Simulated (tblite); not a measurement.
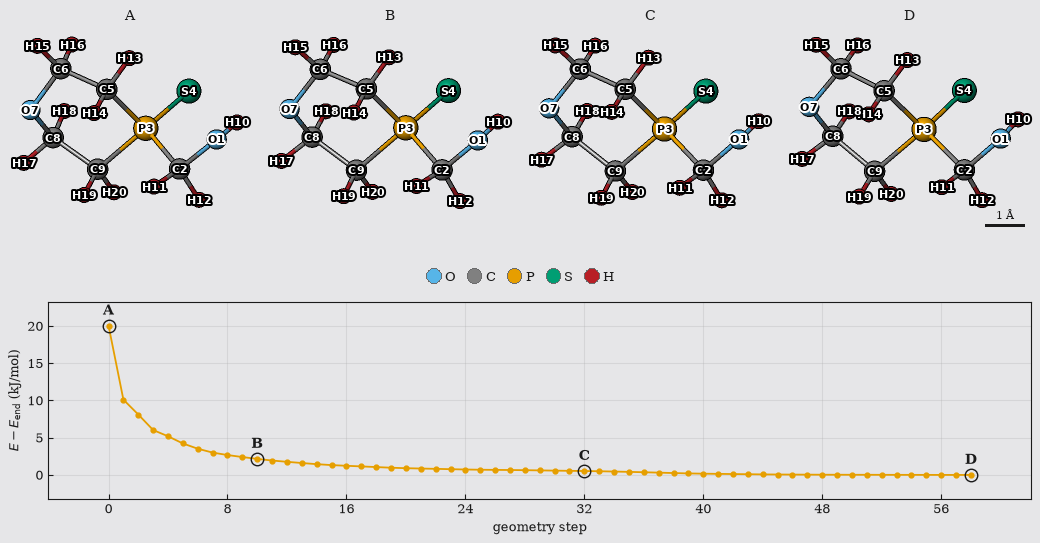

Frames of a relaxation of C5H11O2PS, marked on the history of the run. The picture is a ball-and-stick view, seen at a tilt.

These are results of tblite 0.8.0, GFN2-xTB geometry optimisation, gas phase, not measurements. 

Question: What happens along the run?

Answer: After 58 geometry steps the energy has fallen by 20.1 kJ/mol. The atom that moves furthest after the best rigid fit is H11 (0.22 Å). Largest moves by element: H 0.22 Å, C 0.13 Å, O 0.13 Å, S 0.13 Å, P 0.07 Å. Among the contacts that change: C2–P3 1.783 → 1.867 Å, P3–C9 1.803 → 1.846 Å, P3–C5 1.813 → 1.843 Å, O1–C2 1.422 → 1.394 Å. Bond angles that change, for instance: O1–C2–H12 108.6° → 112.2°, P3–C9–C8 110.1° → 106.6°, C9–C8–H18 112.5° → 109.0°. The run took 0.4 s on 1 thread of Arm Neoverse V2 (shared host). From step 0 to 10: H atoms move most (0.08 Å), energy −17.9 kJ/mol. From step 10 to 32: H11 moves most (0.11 Å), energy −1.63 kJ/mol. From step 32 to 58: H atoms move most (0.10 Å), energy −0.53 kJ/mol.
